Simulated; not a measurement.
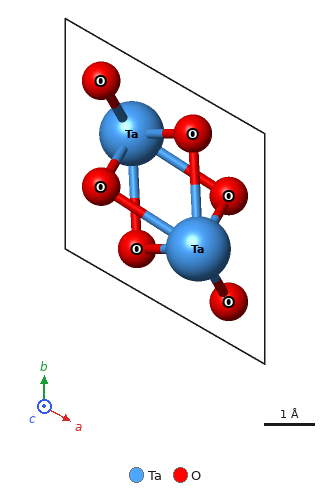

*The input geometry (ball-and-stick view of the cell of the calculation, along the c axis).*

# Single-point calculation, with input and output: TaO3

The run: single-point calculation of TaO3 (P6₃/mmc, 8 atoms in the cell). Method and program: DFT, PBE, plane waves, PAW, spin-polarised.

The structure was made by swapping elements on the sites of another compound; it need not be a known phase. Figures and captions count atoms from 1; the log counts them from 0 in places.

Input file:
```yaml
crystal:
  lattice:
    - [4.6833508129, 0.0, 0.0]
    - [-2.3416754064, 4.0559007788, 0.0]
    - [0.0, 0.0, 3.706506221]
  atoms:
    - { symbol: Ta, position: [0.3333333333, 0.6666666667, 0.25] }
    - { symbol: Ta, position: [0.6666666667, 0.3333333333, 0.75] }
    - { symbol: O, position: [0.8197467654, 0.6394935308, 0.25], spin: -0.37 }
    - { symbol: O, position: [0.1802532346, 0.8197467654, 0.75], spin: -0.37 }
    - { symbol: O, position: [0.3605064692, 0.1802532346, 0.25], spin: -0.37 }
    - { symbol: O, position: [0.1802532346, 0.3605064692, 0.75], spin: -0.37 }
    - { symbol: O, position: [0.8197467654, 0.1802532346, 0.25], spin: -0.37 }
    - { symbol: O, position: [0.6394935308, 0.8197467654, 0.75], spin: -0.37 }
basis:
  ecutwfc: 420
  ecutrho_ratio: 8
kpoints:
  mp_grid: { grid: [12, 12, 10] }
hamiltonian:
  xc: pbe
scf:
  occupations: { method: gaussian, width: 0.1 }
output:
  forces: true
  eigenvalues: true
  stress: true
magnetization:
  spin_polarized: true
```

Machine: 1 thread of Intel Xeon (Granite Rapids), 192 GiB of memory available, shared host.

Launch command:
```bash
dft run input.yaml --threads 1 --pin off --max-ram 2560MiB --backend cpu --events-out ev --progress --plain --runs-dir out
```

What the program printed:
```
Engine: dft, x86_64-unknown-linux-gnu
Pseudopotentials: kind: paw
Pseudopotential: Ta, paw, valence charge 13, recommended cutoff 420 eV (normal), Ta.paw
Pseudopotential: O, paw, valence charge 6, recommended cutoff 420 eV (normal), O.paw
Functional definition: PBE
  parameter kappa = 0.804
  parameter beta = 0.06672455060314922
  exchange = pbe_x(kappa = kappa, mu = beta*pi^2/3)
  correlation = pbe_c(beta = beta)
Crystal: 8 atoms, lattice volume = 70.406 Å³
Basis set: ecut = 420 eV, 1339 PW (Γ), exchange–correlation on 90×90×72 points (8 copies of the dense FFT grid, shifted against one another)
Bands: 41, of which v1, the nominal top of the filled ones, is band 31 counted from 1 (30 counted from 0)
Symmetry: 24 space group operations
Space group: P63/mmc (ITA 194), of the structure as read, at distance tolerance 4.1e-5 Å
Magnetic group: BNS 194.263 (UNI 1493), of the structure as read, at distance tolerance 4.1e-5 Å
k-points: 114 of 1440
Non-local potential: Ta, projectors of the file, l = 0: 3, l = 1: 2, l = 2: 2, l = 3: 1
Non-local potential: O, projectors of the file, l = 0: 2, l = 1: 2, l = 2: 1
PAW form: soft (Blöchl's): semilocal exchange-correlation on the pseudo side does not see the compensation charge
PAW one-centre angular grid: Ta, 590 points (default); XC on 64 Gauss nodes
PAW one-centre angular grid: O, 110 points (default); XC on 64 Gauss nodes
Initial density: superposition of atomic densities (chi_scale 0.1, normalization cell, long waves kept (reshape's long-wave potential 0.01 eV rms))
Starting moments: Σ|m| = 2.22 μB on 6 of 8 sites
Initial wavefunctions: pseudopotential atomic-orbital guess
Functional: x = pbe(κ = 0.804, μ = 0.2195149727645171), c = pbe(β = 0.06672455060314922)
SCF iter   1: F=—  HF=-23259.602991 eV  |F-HF|=—  |Δ(HF+E_count)|=         —  Δρ=4.86e-2 (↑3.86e-2 ↓4.86e-2)  dr2=6.05e0  dr2_m=1.72e-1  M=-0.926 μB ∫|m|=1.180 μB  β_m=0.30  ethr=3.10e-3  ⟨swp⟩=6.4  Hψ=39447  notcnv=0
Mixer restart at iter 1: flushing history
preconditioner: auto → Kerker (q_TF=auto, 2.671 Å⁻¹)  [metal: Δε(μ)=0.004 eV  Ē_g=10.792 eV  σ=0.100 eV  W_gap=0.02  n_scr=20 (ndim 8)  ℏωp=30.0 eV  f_vac=0.000  D(μ)=4.26/eV (n_scr^D=44)]
spin=Collinear: Kerker preconditioning applied to the charge; magnetization (m = ρ↑ − ρ↓) channel mixes plain (no charge-response kernel on spin).
SCF iter   2: F=—  HF=-23259.173549 eV  |F-HF|=—  |Δ(HF+E_count)|=   4.29e-1  Δρ=2.37e-2 (↑2.37e-2 ↓2.22e-2)  dr2=1.47e0  dr2_m=7.43e-2  M=-1.073 μB ∫|m|=1.302 μB  β_m=0.41  ethr=3.10e-3  ⟨swp⟩=2.0  Hψ=12554  notcnv=0  defer=797
SCF iter   3: F=—  HF=-23262.279772 eV  |F-HF|=—  |Δ(HF+E_count)|=    3.11e0  Δρ=1.74e-2 (↑1.59e-2 ↓1.74e-2)  dr2=5.95e-1  dr2_m=3.59e-2  M=-1.380 μB ∫|m|=1.577 μB  β_m=0.71  ethr=2.37e-3  ⟨swp⟩=1.7  Hψ=10018  notcnv=0  defer=796
SCF iter   4: F=—  HF=-23264.278976 eV  |F-HF|=—  |Δ(HF+E_count)|=    2.00e0  Δρ=1.06e-2 (↑6.52e-3 ↓1.06e-2)  dr2=1.48e-1  dr2_m=2.08e-2  M=-1.760 μB ∫|m|=1.992 μB  β_m=0.85  ethr=9.60e-4  ⟨swp⟩=2.3  Hψ=16189  notcnv=0  defer=796
SCF iter   5: F=—  HF=-23264.431520 eV  |F-HF|=—  |Δ(HF+E_count)|=   1.53e-1  Δρ=1.65e-3 (↑1.38e-3 ↓1.65e-3)  dr2=9.23e-3  dr2_m=2.91e-4  M=-1.944 μB ∫|m|=2.255 μB  β_m=0.89  ethr=2.39e-4  ⟨swp⟩=2.1  Hψ=17475  notcnv=0  defer=801
SCF iter   6: F=—  HF=-23264.430804 eV  |F-HF|=—  |Δ(HF+E_count)|=   7.16e-4  Δρ=7.30e-4 (↑7.08e-4 ↓7.30e-4)  dr2=2.33e-3  dr2_m=1.71e-5  M=-1.941 μB ∫|m|=2.253 μB  β_m=0.95  ethr=1.49e-5  ⟨swp⟩=1.7  Hψ=10829  notcnv=0  defer=800
SCF iter   7: F=—  HF=-23264.430548 eV  |F-HF|=—  |Δ(HF+E_count)|=   2.56e-4  Δρ=1.29e-4 (↑1.29e-4 ↓1.14e-4)  dr2=1.08e-4  dr2_m=3.55e-7  M=-1.940 μB ∫|m|=2.255 μB  β_m=0.97  ethr=3.76e-6  ⟨swp⟩=2.0  Hψ=12628  notcnv=0  defer=800
SCF iter   8: F=—  HF=-23264.430535 eV  |F-HF|=—  |Δ(HF+E_count)|=   1.28e-5  Δρ=7.78e-5 (↑4.31e-5 ↓7.78e-5)  dr2=4.15e-6  dr2_m=1.70e-6  M=-1.941 μB ∫|m|=2.256 μB  β_m=0.96  ethr=1.74e-7  ⟨swp⟩=2.0  Hψ=13526  notcnv=0  defer=800
SCF iter   9: F=—  HF=-23264.430534 eV  |F-HF|=—  |Δ(HF+E_count)|=   8.36e-7  Δρ=1.63e-5 (↑1.28e-5 ↓1.63e-5)  dr2=1.69e-7  dr2_m=8.78e-8  M=-1.941 μB ∫|m|=2.255 μB  β_m=0.98  ethr=6.69e-9  ⟨swp⟩=2.1  Hψ=13471  notcnv=0  defer=800
SCF iter  10: F=—  HF=-23264.430534 eV  |F-HF|=—  |Δ(HF+E_count)|=   1.30e-7  Δρ=1.81e-6 (↑1.58e-6 ↓1.81e-6)  dr2=5.53e-9  dr2_m=2.80e-10  M=-1.941 μB ∫|m|=2.255 μB  β_m=0.99  ethr=2.72e-10  ⟨swp⟩=2.1  Hψ=13992  notcnv=0  defer=800
SCF iter  11: F=-23264.430534 eV  HF=-23264.430534 eV  |F-HF|=7.28e-12  |Δ(HF+E_count)|=   3.00e-9  Δρ=4.37e-7 (↑2.88e-7 ↓4.37e-7)  dr2=1.69e-10  dr2_m=2.85e-11  M=-1.941 μB ∫|m|=2.255 μB  ethr=8.91e-12  ⟨swp⟩=7.8  Hψ=34587  notcnv=0
SCF 1 converged in 11 iterations: F = -23264.430534 eV  dr2 = 1.69e-10
  greatest PAW one-centre occupation: 0.999 electrons in one spin orbital (limit 2), on the Ta atom at site 1 (counted from 0), in its partial waves of l = 0
```

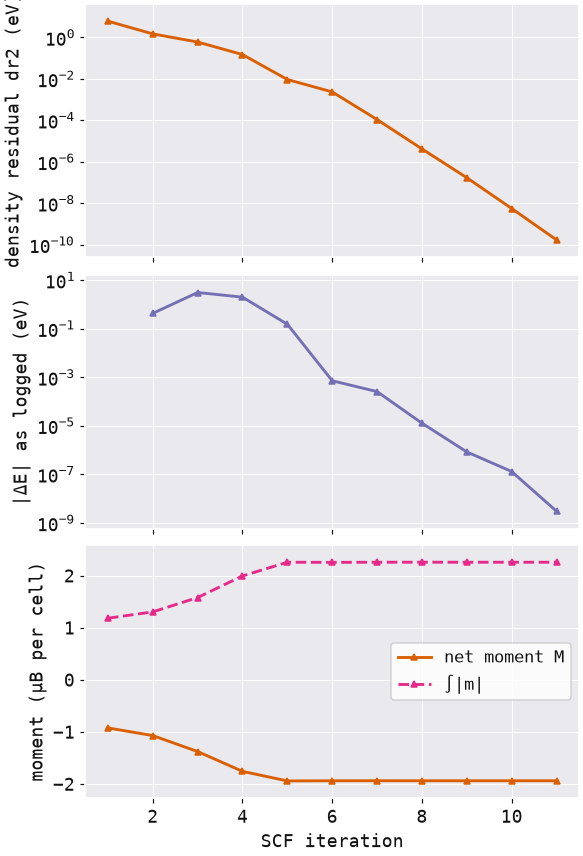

*Convergence of the self-consistent field: density residual dr2, size of the energy change and magnetic moment against the SCF iteration.*

The residual falls at every step. The net moment goes from −0.9 to −1.9 μB per cell.

```
SCF converged after 11 iterations
Magnetization: -1.9405 μB (30.0297 up, 31.9703 down)
Absolute magnetization: 2.2546 μB (∫|ρ↑−ρ↓|, with the PAW one-centre terms)
Spin contamination: 0.0190 ħ² per cell (⟨S²⟩ above its minimum at these occupations)
Per-site moments (μB) at R_I (Å): [(0.04228734959949464, 0.9202082251830068), (0.04228734959949462, 0.9202082251830068), (-0.3363417679095786, 0.8871981584907964), (-0.33634176790957904, 0.8871981584907962), (-0.33634176790957887, 0.8871981584907962), (-0.33634176790957837, 0.8871981584907962), (-0.3363417679095791, 0.8871981584907962), (-0.3363417679095788, 0.8871981584907962)]
Free energy (F): -23264.430534 eV
Harris-Foulkes:  -23264.430534 eV  (|F-HF|=7.28e-12)
Internal energy: -23264.416658 eV  (E = F + TS)
E sigma→0 (E₀):  -23264.423596 eV
Entropy (-TS):   -0.013876 eV (-1.734 meV/atom)
Fermi energy:    14.717714 eV
--- Per-component energies (eV) ---
  E_band       = -139.547454
  E_kinetic    = 1771.557963
  E_local      = -2410.558520  (includes V_loc(G=0)·N_el)
  E_nonlocal   = 314.509702
  E_hartree    = 794.818654
  E_xc         = -877.485552
  E_vxc        = -970.740389  (∫ρ·V_xc dr)
  E_paw        = -17736.201844  (= ΣΔE_a)
  E_vpaw       = -433.954577  (= ΣTr[D̂ρ^β])
  E_aug_tail   = 0.000849  (compensation charges beyond the density's cutoff)
  E_ewald      = -5121.057911
  E_smearing   = -0.013876  (= −TS)
  E_closure    = -0.000000  (closes the sum)
  Σ components = -23264.430534   (vs F -23264.430534, Δ=0.00e0)
--- Forces (eV/Å), atoms counted from 1 ---
  atom   1  Ta     0.00000000     0.00000000     0.00000000
  atom   2  Ta    -0.00000000    -0.00000000     0.00000000
  atom   3  O     -0.00000000    -0.00142607     0.00000000
  atom   4  O      0.00123502    -0.00071304     0.00000000
  atom   5  O      0.00123502     0.00071304     0.00000000
  atom   6  O      0.00000000     0.00142607     0.00000000
  atom   7  O     -0.00123502     0.00071304     0.00000000
  atom   8  O     -0.00123502    -0.00071304     0.00000000
  max |Σ_I F_I| component: 1.34e-17 eV/Å
--- Stress (GPa, compression-positive) ---
        0.008092       0.000000       0.000000
        0.000000       0.008092       0.000000
        0.000000       0.000000       0.020993
  P = ⅓ Tr σ = 0.0124 GPa (0.124 kbar)
--- Band table (eV; the first three rows and the last of 228) ---
  k-point 0 ↑: bands = ["-54.7717", "-54.7465", "-21.2592", "-21.2592", "-21.0716", "-21.0716", "-21.0682", "-20.8977", "-6.1808", "-3.7978", "-2.7906", "-2.7906", "-1.5815", "-1.5815", "7.4298", "8.7926", "9.6020", "9.6020", "9.7662", "9.9011", "9.9011", "10.2903", "10.2903", "10.6421", "10.6421", "12.6384", "13.8316", "14.8856", "15.1285", "15.1285", "15.5996", "15.5996", "16.6153", "16.6153", "17.4508", "17.7216", "17.7216", "18.4074", "19.3719", "19.3719", "20.1322"]
  k-point 1 ↑: bands = ["-54.7709", "-54.7470", "-21.2533", "-21.2533", "-21.0763", "-21.0749", "-21.0749", "-20.9148", "-6.0847", "-3.7905", "-2.7825", "-2.7825", "-1.6405", "-1.6405", "7.5417", "8.3904", "9.4345", "9.4345", "9.7335", "9.7335", "10.2025", "10.2025", "10.2125", "11.3687", "11.3687", "12.6856", "13.4682", "14.8209", "15.0839", "15.0839", "15.5724", "15.5724", "16.6642", "16.6642", "17.4617", "17.4984", "17.4984", "18.3331", "19.3909", "19.3909", "20.1037"]
  k-point 2 ↑: bands = ["-54.7687", "-54.7483", "-21.2366", "-21.2366", "-21.0962", "-21.0846", "-21.0846", "-20.9602", "-5.8114", "-3.7961", "-2.7542", "-2.7542", "-1.7999", "-1.7999", "7.8600", "7.9070", "9.2306", "9.2306", "9.2401", "9.2401", "10.7723", "10.7723", "10.8021", "12.3291", "12.3291", "12.5598", "12.8249", "14.6366", "14.9869", "14.9869", "15.4899", "15.4899", "16.8126", "16.8126", "17.0070", "17.0070", "17.4876", "18.1100", "19.3349", "19.3349", "19.9497"]
  k-point 113 ↓: bands = ["-54.7252", "-54.7252", "-21.2474", "-21.2474", "-21.1186", "-21.1186", "-20.9346", "-20.9346", "-4.2966", "-4.2966", "-3.4272", "-3.4272", "-3.0141", "-3.0141", "7.3705", "7.3705", "8.3827", "8.3827", "8.9923", "8.9923", "10.9364", "10.9364", "11.0457", "11.0457", "11.3491", "11.3491", "12.9004", "12.9004", "13.1242", "13.1242", "13.8210", "13.8210", "18.5295", "18.5295", "18.5443", "18.5443", "18.5697", "18.5697", "19.4808", "19.4808", "19.5756"]
```

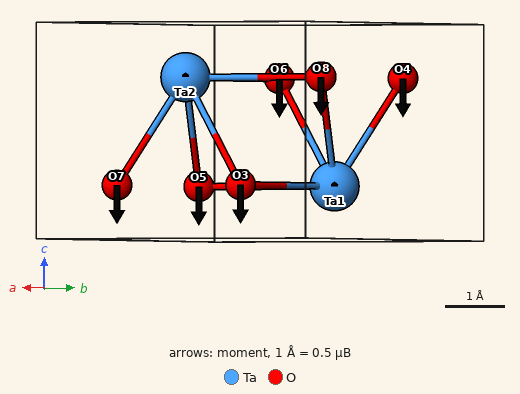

*Magnetic moments of the sites as black arrows (ball-and-stick view of the cell of the calculation, seen at an oblique angle; atoms are numbered from 1 in the order of the input); small moments hardly show. The run is collinear, so the axis drawn is arbitrary.*

Site moments: all 6 O atoms (−0.34 μB). They are counted near the atoms and needn't add up to the moment of the cell.

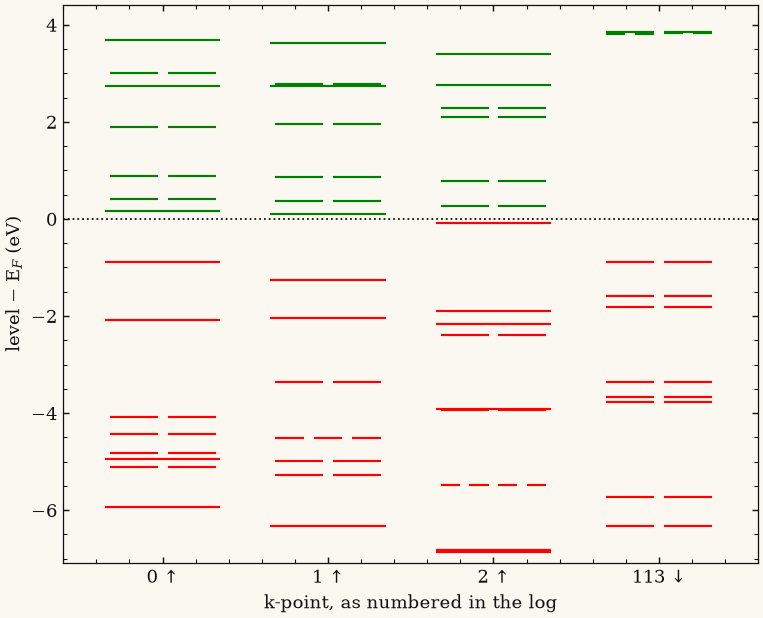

*Kohn–Sham levels near the Fermi level (dotted) at the few k-points that the log prints; levels within 0.02 eV of each other stand side by side.*

The system is metallic on the full mesh.

Key numbers:

```csv
quantity,value
outcome,converged
space group (tolerance 0.01 Å),P6₃/mmc (194)
electrons treated,62
free energy,−23264.4305 eV
Fermi energy,14.718 eV
gap on the k-point mesh,none (metallic)
net moment of the cell,−1.94 μB
integrated absolute moment,2.25 μB
pressure,0.01 GPa
largest force (length of the vector),0.001 eV/Å
wall time,23 s
peak memory,0.77 GiB
```

Settings chosen away from the usual ones: basis.ecutrho_ratio set to 8. Spin–orbit coupling is left out, which matters for Ta.
